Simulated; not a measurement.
# Is the response still linear at 0.3 V/Å? 1T-ZnBr2 bilayer, AA

The dipole of a slab grows in proportion to a weak field along its normal. Does the weak-field slope carry to a strong field?

How it was computed: unnamed code, plane waves with PAW datasets (the program's set soft_2), PBE-D3(BJ); atoms held at their relaxed places, 18 Å of vacuum, dipole correction, cell area 12.14 Å², 18×18 k-points, smearing 0.02585 eV. Without field the slab has a gap of 3.39 eV.

```
  run  field (V/Å)  dipole (e·Å)
run 1        −0.10      −0.06166
run 2         0.00       0.00000
run 3         0.10       0.06166
run 4         0.30             ?
```

Q: Estimate the withheld value from the rows shown.

A least-squares line through the 3 rows shown has slope 0.616600 and intercept 0.000000; no row lies more than 0.00001 e·Å off it. A perfect conductor with that slope would be 180.95 × 0.61660 / 12.14 = 9.19 Å thick. At 0.30 it gives 0.616600 × 0.30 + 0.000000 = 0.18498 e·Å, beyond the rows fitted. Rounding and scatter of the rows alone allow about ±0.00001 e·Å there.

The run itself gives 0.18506 e·Å: a miss of +0.00008 e·Å. That is under 1 % of the induced dipole, so the response is still linear.

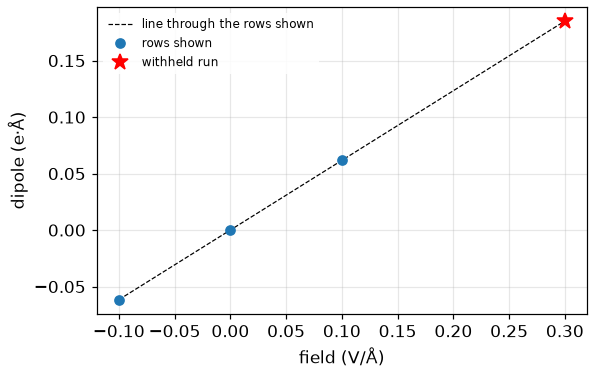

The fit and the withheld run.

**Limits.** Ions are held, so this is the electronic response. Of the series that stay linear within 1 %, this collection keeps about one in seven, and it keeps all that bend.

Measured cost of this study's runs, whether or not they are used above (PBE-D3(BJ), ZnBr2, 6 atoms, cutoff 420 eV), all on 4 threads of AMD EPYC (Zen 3), shared host:

| run | k-mesh | runs | wall time |
| --- | --- | --- | --- |
| cell relaxation | 12×12×1 | 1 | 2.3 min |
| SCF, bands and DOS | 18×18×1 | 1 | 34 s |
| SCF and bands | 18×18×1 | 4 | 33 to 37 s each |

[Logs are printed without paths, hosts, clocks, repeated set-up lines and the standing remarks that a program may print on its own settings, such as how far it seeks lower states.]
